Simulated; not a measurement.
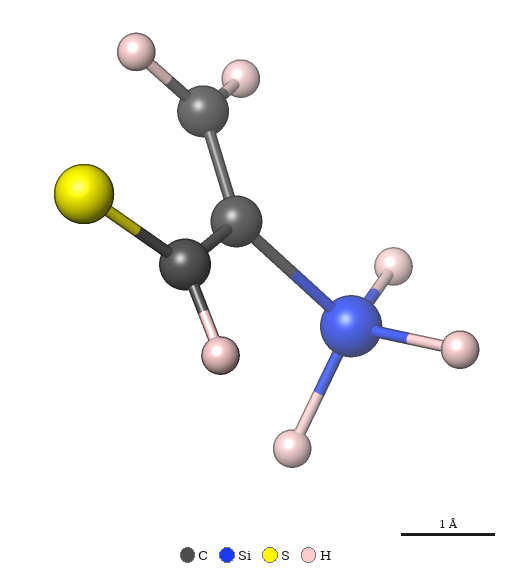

This is the input geometry for a relaxation of C3H6SSi. The picture is a ball-and-stick view, seen from a free direction.

The start comes from PBE-D4/def2-SVP.

The calculation used RKS PBE0-D4/def2-TZVP.

Input file:
```yaml
crystal:
  periodic: [false, false, false]
  atoms:
    - {symbol: C, position_ang: [-0.969454, 1.221835, 0.286529]}
    - {symbol: C, position_ang: [-0.218900, 0.170508, -0.139752]}
    - {symbol: Si, position_ang: [1.055409, -0.654383, 0.998309]}
    - {symbol: C, position_ang: [-0.361929, -0.375816, -1.504762]}
    - {symbol: S, position_ang: [-1.366128, 0.146470, -2.694065]}
    - {symbol: H, position_ang: [-0.868326, 1.637391, 1.301563]}
    - {symbol: H, position_ang: [-1.706831, 1.682984, -0.396140]}
    - {symbol: H, position_ang: [0.726827, -2.113832, 1.167784]}
    - {symbol: H, position_ang: [1.044283, 0.028595, 2.336878]}
    - {symbol: H, position_ang: [2.429200, -0.558989, 0.389780]}
    - {symbol: H, position_ang: [0.301249, -1.241764, -1.725524]}
basis:
  gaussian: {orbitals: def2-TZVP}
hamiltonian: {xc: pbe0, dispersion: d4}
relax: {f_tol: 0.005, max_steps: 150}
```

Run as
```bash
dft run in.yaml --threads 4 --pin off --events-out ev --progress --plain --max-ram 10444MiB
```

Predict the outcome.

Over 15 accepted moves (19 points after the start) the energy falls by 1.54 kcal/mol. The largest force component goes from 0.7 to 0.0035 eV/Å. The line search rejected the trial steps at points 4, 11, 14, 18 of the run, counted from 0. The largest moves after the best rigid fit, 0.44 Å, are those of S5 and H11. Largest moves by element: S 0.44 Å, H 0.43 Å, C 0.06 Å, Si 0.06 Å. Near-neighbour distances that change, for instance: C4–S5 1.642 → 1.617 Å, C1–C2 1.360 → 1.339 Å, C2–Si3 1.897 → 1.876 Å, Si3–H10 1.506 → 1.486 Å. Among other motions, groups turn about C2–C4 by about 25°. The run took 81 s on 4 threads of Arm Neoverse V1, on a shared host.

Final geometry:

```xyz
11

C    -0.9865    1.1632    0.2985
C    -0.2159    0.1608   -0.1418
Si    1.0826   -0.6116    0.9706
C    -0.3978   -0.3961   -1.4823
S    -0.9947    0.3635   -2.7787
H    -0.8651    1.5835    1.2907
H    -1.7705    1.5767   -0.3308
H     0.7897   -2.0584    1.1533
H     1.0611    0.0827    2.2824
H     2.4305   -0.4887    0.3564
H    -0.0680   -1.4325   -1.5978
```

The end point in the same view:

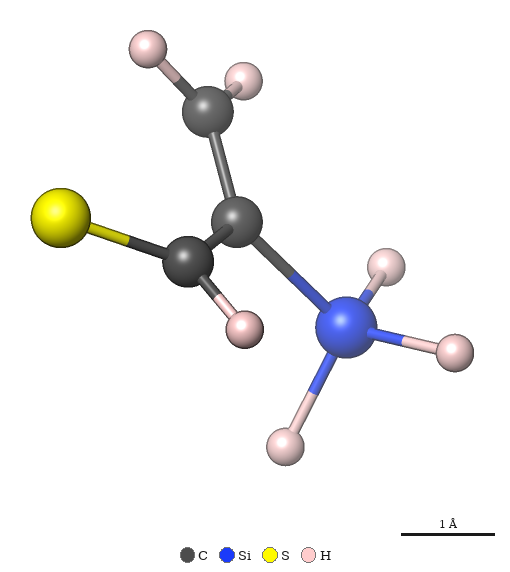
